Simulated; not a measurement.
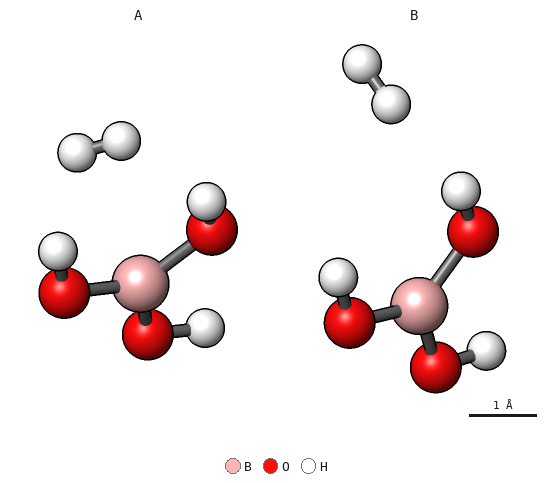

Two geometries of BH5O3, drawn at one scale. One is the start of a relaxation, the other its converged end. Style: ball-and-stick. Shown from a free direction.

All numbers below come from an electronic-structure code, RKS B3LYP-D4/def2-SVP. (no spin polarisation; force threshold 0.03 eV/Å; at most 50 steps)

### Which one is relaxed?

Structure B is the relaxed one. The run was meant to prepare an end point of a later path (reaction) calculation, from a guessed geometry; whether the relaxed structure still is that end point isn't judged here. An H atom moves most after the best rigid fit: 1.34 Å. Largest moves by element: H 1.34 Å, O 0.58 Å, B 0.35 Å. Near-neighbour distances that change, for instance: H–H 0.717 → 0.762 Å, B–O 1.394 → 1.381 Å. The energy falls by 0.201 eV in 17 accepted moves (19 points after the start). Largest force component: 1.4 eV/Å at the start, 0.01 eV/Å at the end. The line search rejected the trial steps at points 8, 10 of the run, counted from 0. The forces were under the threshold at step 16 (counted from 0), but the run went on from there.

Limits of the set-up: the start holds two separate molecules, 2.2 Å apart at their closest, whose relative position is a soft coordinate.

The B3LYP-D4/def2-SVP relaxation behind this (9 atoms in its input) took 56 s of wall time on one thread of Arm Neoverse V1, with a peak memory of 0.15 GiB. The command was `dft run input.yaml --threads 1 --pin off --max-ram 2048MiB --backend cpu --events-out ev --progress --plain --runs-dir out`. The host was shared, and the program was a development build.
